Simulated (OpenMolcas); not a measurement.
# CH2N (SMILES C=[N]), step by step

Aim: a single-point energy (UHF/STO-3G), then the energy (CASSCF(5,5)/STO-3G), then the energy (CASPT2(5,5)/STO-3G), then a single-point energy (SC-NEVPT2(5,5)/STO-3G), then a single-point energy (MRCI(5,5)/STO-3G) of CH2N. 

The calculation is run with OpenMolcas 26.06.

3 further runs of the same task are left out: 1 that didn't finish, 2 set aside as unsound or not needed.

### 1 The system as given

CH2N has 4 atoms, charge 0, and is taken as a doublet. SMILES: `C=[N]`. The C1–N2 distance was set to 2.124 Å, away from the relaxed value. At this shape a bond of the SMILES string is far longer than usual.

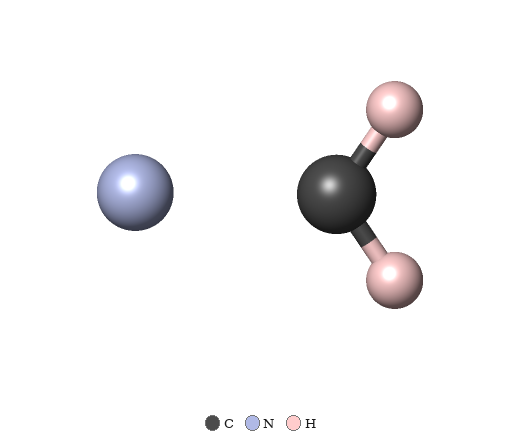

The structure, seen from a chosen angle (carbon dark grey, nitrogen light blue, hydrogen pink).

### 2 The energy at UHF/STO-3G (run 1)

The input, struct.xyz:

```xyz
4

C     -0.541478    -0.438474    -0.581874
N      0.728320     0.589110     0.775720
H     -1.409228     0.018436    -1.073844
H     -0.410168    -1.490224    -0.865444
```

The input, step1.inp:

```
* CH2N Hartree-Fock
>>> EXPORT MOLCAS_PRINT=2
&gateway
baslib=$CurrDir
coord=struct.xyz
basis=STO-3G
group=NoSym
&seward
&scf
uhf
spin=2
scramble=0.25
prorbitals=1 1
```

The basis set STO-3G is read from a file made from the Basis Set Exchange's data (not shown).

The run is started by

```console
$ export MOLCAS_MEM=1860
$ pymolcas step1.inp > step1.log
```

Output:

```text
--- Start Module: gateway ---
[...]
--- Stop Module: gateway /rc=_RC_ALL_IS_WELL_ ---
--- Start Module: seward ---
[...]
      Basis functions           12
--- Stop Module: seward /rc=_RC_ALL_IS_WELL_ ---
--- Start Module: scf ---
[...]
       Convergence after  19 Iterations
[...]
::    Total SCF energy                                -92.1611263221
[...]
      Total spin, S                                     1.1623509243
[...]
      Total electronic charge=   15.000000
      Total            charge=   -0.000000
[...]
      Dipole Moment (debye):
      Origin of the operator (angstrom)=    0.0666    0.0537    0.0687
                   X= -1.9464E-01               Y= -1.5722E-01               Z= -2.0578E-01           Total=  3.2396E-01
      Quadrupole Moment (debye*angstrom):
[...]
--- Stop Module: scf /rc=_RC_ALL_IS_WELL_ ---
[...]
```

Wall time 1.8 s (1 thread of Arm Neoverse V1, shared host); peak memory 0.37 GiB.

### 3 The energy at CASSCF(5,5)/STO-3G (run 2)

struct.xyz is that of step 2.

The input, step2.input:

```
&GATEWAY
 BasLib=$CurrDir
 Coord=struct.xyz
 Basis=STO-3G
 Group=NoSym

&SEWARD

&RASSCF
 FileOrb=$CurrDir/step1.UnaOrb
 Spin=2
 Nactel=5 0 0
 Inactive=5
 Ras2=5
 OrbListing=Nothing
```

The basis set STO-3G is read from a file made from the Basis Set Exchange's data (not shown).

The run is started by

```console
$ export MOLCAS_MEM=1860
$ pymolcas step2.input > step2.log
```

Output:

```text
--- Start Module: gateway ---
[...]
--- Stop Module: gateway /rc=_RC_ALL_IS_WELL_ ---
--- Start Module: seward ---
[...]
      Basis functions           12
--- Stop Module: seward /rc=_RC_ALL_IS_WELL_ ---
--- Start Module: rasscf ---
[...]
      Number of active orbitals                  5
[...]
      Spin quantum number                      0.5
[...]
      Active orbitals                            5
[...]
      Number of CSFs                            75
[...]
      Number of root(s) required                 1
[...]
      Convergence after  8 iterations
[...]
      printout of CI-coefficients larger than  0.05 for root  1
      energy=     -92.178590
      conf/sym  11111     Coeff  Weight
             1  22u00  -0.61743 0.38122
             6  2udu0  -0.35145 0.12352
             9  u2d0u   0.15673 0.02456
            16  2uud0  -0.20620 0.04252
            19  u2u0d   0.09945 0.00989
            30  20u20  -0.45111 0.20350
[...]
      Natural orbitals and occupation numbers for root  1
      sym 1:   1.638970   1.198261   1.000000   0.801443   0.361326
      ************************************************************************************************************************
      *                                                    Final results                                                     *
[...]
::    RASSCF root number  1 Total energy:    -92.17858952
[...]
      Total electronic charge=   15.000000
      Total            charge=   -0.000000
[...]
      Dipole Moment (debye):
      Origin of the operator (angstrom)=    0.0666    0.0537    0.0687
                   X= -2.7229E-01               Y= -2.1992E-01               Z= -2.8798E-01           Total=  4.5325E-01
      Quadrupole Moment (debye*angstrom):
[...]
--- Stop Module: rasscf /rc=_RC_ALL_IS_WELL_ ---
[...]
```

Run time: 1.7 s. Hardware: 1 thread of Arm Neoverse V1, shared host; peak memory 0.37 GiB.

### 4 A single-point energy at CASPT2(5,5)/STO-3G (run 3)

struct.xyz is that of step 3.

The input, step3.input:

```
>>> EXPORT MOLCAS_PRINT=2

&GATEWAY
 BASLIB = $CurrDir
 COORD = struct.xyz
 BASIS = STO-3G
 GROUP = NoSym

&SEWARD

&RASSCF
 FILEORB = $CurrDir/step2.RasOrb
 SPIN = 2
 NACTEL = 5 0 0
 INACTIVE = 5
 RAS2 = 5
 ORBLISTING = Nothing

&CASPT2
 IMAGINARY = 0.1
 FROZEN = 2
```

The basis set STO-3G is read from a file made from the Basis Set Exchange's data (not shown).

The run is started by

```console
$ export MOLCAS_MEM=1860
$ pymolcas step3.input > step3.log
```

Output:

```text
--- Start Module: gateway ---
[...]
--- Stop Module: gateway /rc=_RC_ALL_IS_WELL_ ---
[...]
      Basis functions           12
[...]
--- Start Module: rasscf ---
[...]
      Number of active orbitals                  5
[...]
      Spin quantum number                      0.5
[...]
      Active orbitals                            5
[...]
      Number of CSFs                            75
[...]
      Number of root(s) required                 1
[...]
      Convergence after  4 iterations
[...]
      printout of CI-coefficients larger than  0.05 for root  1
      energy=     -92.178590
      conf/sym  11111     Coeff  Weight
             1  22u00  -0.61743 0.38122
             6  2udu0  -0.35145 0.12352
             9  u2d0u   0.15673 0.02456
            16  2uud0  -0.20620 0.04252
            19  u2u0d   0.09945 0.00989
            30  20u20  -0.45111 0.20350
[...]
      Natural orbitals and occupation numbers for root  1
      sym 1:   1.638970   1.198261   1.000000   0.801443   0.361327
      ************************************************************************************************************************
      *                                                    Final results                                                     *
[...]
::    RASSCF root number  1 Total energy:    -92.17858952
[...]
      Total electronic charge=   15.000000
      Total            charge=   -0.000000
[...]
      Dipole Moment (debye):
      Origin of the operator (angstrom)=    0.0666    0.0537    0.0687
                   X= -2.7229E-01               Y= -2.1992E-01               Z= -2.8798E-01           Total=  4.5325E-01
      Quadrupole Moment (debye*angstrom):
[...]
--- Stop Module: rasscf /rc=_RC_ALL_IS_WELL_ ---
--- Start Module: caspt2 ---
[...]
 ###    WARNING: User changed nr of frozen orbitals.                         ###
 ###############################################################################
[...]
      E2 (Variational):          -0.0312769146
      Total energy:             -92.2098664317
[...]
      Reference weight:           0.98634
[...]
::    CASPT2 Root  1     Total energy:    -92.20986643
[...]
--- Stop Module: caspt2 /rc=_RC_ALL_IS_WELL_ ---
[...]
```

It took 1.8 s on 1 thread of Arm Neoverse V1, shared host; peak memory 0.37 GiB.

### 5 A single-point energy at SC-NEVPT2(5,5)/STO-3G (run 4)

struct.xyz is that of step 4.

The input, step4.inp:

```
&GATEWAY
 BasLib=$CurrDir
 Coord=struct.xyz
 Basis=STO-3G
 Group=NoSym

&SEWARD

&RASSCF
 FileOrb=$CurrDir/step2.RasOrb
 Spin=2
 Nactel=5 0 0
 Inactive=5
 Ras2=5
 OrbListing=Nothing

&CASPT2
 SC-NEVPT2
 Frozen=2
```

The basis set STO-3G is read from a file made from the Basis Set Exchange's data (not shown).

The run is started by

```console
$ export MOLCAS_MEM=1860
$ pymolcas step4.inp > step4.log
```

Output:

```text
--- Start Module: gateway ---
[...]
--- Stop Module: gateway /rc=_RC_ALL_IS_WELL_ ---
[...]
      Basis functions           12
[...]
--- Start Module: rasscf ---
[...]
      Number of active orbitals                  5
[...]
      Spin quantum number                      0.5
[...]
      Active orbitals                            5
[...]
      Number of CSFs                            75
[...]
      Number of root(s) required                 1
[...]
      Convergence after  4 iterations
[...]
      printout of CI-coefficients larger than  0.05 for root  1
      energy=     -92.178590
      conf/sym  11111     Coeff  Weight
             1  22u00  -0.61743 0.38122
             6  2udu0  -0.35145 0.12352
             9  u2d0u   0.15673 0.02456
            16  2uud0  -0.20620 0.04252
            19  u2u0d   0.09945 0.00989
            30  20u20  -0.45111 0.20350
[...]
      Natural orbitals and occupation numbers for root  1
      sym 1:   1.638970   1.198261   1.000000   0.801443   0.361327
      ************************************************************************************************************************
      *                                                    Final results                                                     *
[...]
::    RASSCF root number  1 Total energy:    -92.17858952
[...]
      Total electronic charge=   15.000000
      Total            charge=   -0.000000
[...]
      Dipole Moment (debye):
      Origin of the operator (angstrom)=    0.0666    0.0537    0.0687
                   X= -2.7229E-01               Y= -2.1992E-01               Z= -2.8798E-01           Total=  4.5325E-01
      Quadrupole Moment (debye*angstrom):
[...]
--- Stop Module: rasscf /rc=_RC_ALL_IS_WELL_ ---
--- Start Module: caspt2 ---
[...]
 ###    WARNING: User changed nr of frozen orbitals.                         ###
 ###############################################################################
[...]
      E2 (Variational):          -0.0304811991
[...]
      E2 (Variational):          -0.0303283487
      Total energy:             -92.2089178658
[...]
      Reference weight:           0.98723
[...]
::    SC-NEVPT2 Root  1     Total energy:    -92.20891787
[...]
--- Stop Module: caspt2 /rc=_RC_ALL_IS_WELL_ ---
[...]
```

It took 1.9 s on 1 thread of Arm Neoverse V1, shared host; peak memory 0.37 GiB.

### 6 The energy at MRCI(5,5)/STO-3G (run 5)

struct.xyz is that of step 5.

The input, step5.input:

```
>>> EXPORT MOLCAS_PRINT=2

&GATEWAY
  BasLib
  $CurrDir
  Coord
  struct.xyz
  Basis
  STO-3G
  Group
  NoSym

&SEWARD

&RASSCF
  FileOrb
  $CurrDir/step2.RasOrb
  Spin
  2
  Nactel
  5 0 0
  Inactive
  5
  Ras2
  5
  OrbListing
  Nothing

&MOTRA
  LumOrb
  Frozen
  2

&GUGA
  Electrons
  11
  Spin
  2
  Inactive
  3
  Active
  5
  CIAll
  1

&MRCI
  SDCI
```

The basis set STO-3G is read from a file made from the Basis Set Exchange's data (not shown).

The run is started by

```console
$ export MOLCAS_MEM=1860
$ pymolcas step5.input > step5.log
```

Output:

```text
--- Start Module: gateway ---
[...]
--- Stop Module: gateway /rc=_RC_ALL_IS_WELL_ ---
[...]
      Basis functions           12
[...]
      Number of active orbitals                  5
[...]
      Spin quantum number                      0.5
[...]
      Active orbitals                            5
[...]
      Number of CSFs                            75
[...]
      Number of root(s) required                 1
[...]
      Convergence after  4 iterations
[...]
      printout of CI-coefficients larger than  0.05 for root  1
      energy=     -92.178590
      conf/sym  11111     Coeff  Weight
             1  22u00  -0.61743 0.38122
             6  2udu0  -0.35145 0.12352
             9  u2d0u   0.15673 0.02456
            16  2uud0  -0.20620 0.04252
            19  u2u0d   0.09945 0.00989
            30  20u20  -0.45111 0.20350
[...]
      Natural orbitals and occupation numbers for root  1
      sym 1:   1.638970   1.198261   1.000000   0.801443   0.361327
      ************************************************************************************************************************
      *                                                    Final results                                                     *
[...]
::    RASSCF root number  1 Total energy:    -92.17858952
[...]
      Dipole Moment (debye):
      Origin of the operator (angstrom)=    0.0666    0.0537    0.0687
                   X= -2.7229E-01               Y= -2.1992E-01               Z= -2.8798E-01           Total=  4.5325E-01
      Quadrupole Moment (debye*angstrom):
[...]
      *** WARNING: Default frozen orbitals is overwritten by user input.
      *** Default values:   2
[...]
--- Start Module: guga ---
[...]
--- Stop Module: guga /rc=_RC_ALL_IS_WELL_ ---
--- Start Module: mrci ---
[...]
       (But an ACPF correction will be computed)
       USE THE DEFAULT ACPF G-VALUE GFAC=  0.18181818181818182
[...]
                      CI ENERGY:   -92.22437749
[...]
                ACPF CORRECTION:    -0.00117287
[...]
      Total electronic charge=   15.000000
      Total            charge=    0.000000
[...]
     ACPF CORRECTION:     -0.00117287
[...]
  CI State   1     Total energy:    -92.22437749     QDav:     -0.00144171     QACPF:     -0.00117287
[...]
--- Stop Module: mrci /rc=_RC_ALL_IS_WELL_ ---
[...]
```

It took 3.6 s on 1 thread of Arm Neoverse V1, shared host; peak memory 0.37 GiB.

### 7 What came out

| quantity | value |
| --- | --- |
| run 1, UHF/STO-3G: total energy | -92.16113 Eh |
| run 1, UHF/STO-3G: dipole moment | 0.32 D |
| run 1, UHF/STO-3G: HOMO energy (highest over α and β) | -10.03 eV |
| run 1, UHF/STO-3G: LUMO energy (lowest over α and β) | 8.84 eV |
| run 1, UHF/STO-3G: ⟨S²⟩ | 2.513 |
| run 2, CASSCF(5,5)/STO-3G: total energy | -92.17859 Eh |
| run 2, CASSCF(5,5)/STO-3G: dipole moment (CASSCF density) | 0.45 D |
| run 3, CASPT2(5,5)/STO-3G: total energy | -92.20987 Eh |
| run 3, CASPT2(5,5)/STO-3G: dipole moment (CASSCF density) | 0.45 D |
| run 4, SC-NEVPT2(5,5)/STO-3G: total energy | -92.20892 Eh |
| run 4, SC-NEVPT2(5,5)/STO-3G: dipole moment (CASSCF density) | 0.45 D |
| run 5, MRCI(5,5)/STO-3G: total energy | -92.22438 Eh |
| run 5, MRCI(5,5)/STO-3G: dipole moment (CASSCF density) | 0.45 D |

**Reading.** ⟨S²⟩ (run 1, UHF/STO-3G) is 2.51 where a pure doublet has 0.75: the reference is spin-contaminated. Mulliken charges (run 1, UHF/STO-3G) run from -0.09 on C1 to +0.04 on H3; they depend strongly on the basis. Mulliken charges (run 2, CASSCF(5,5)/STO-3G) run from -0.10 on C1 to +0.05 on H3. Mulliken charges (run 3, CASPT2(5,5)/STO-3G) of the CASSCF density run from -0.10 on C1 to +0.05 on H3; they depend strongly on the basis. Mulliken charges (run 5, MRCI(5,5)/STO-3G) of the CASSCF density run from -0.10 on C1 to +0.05 on H3.
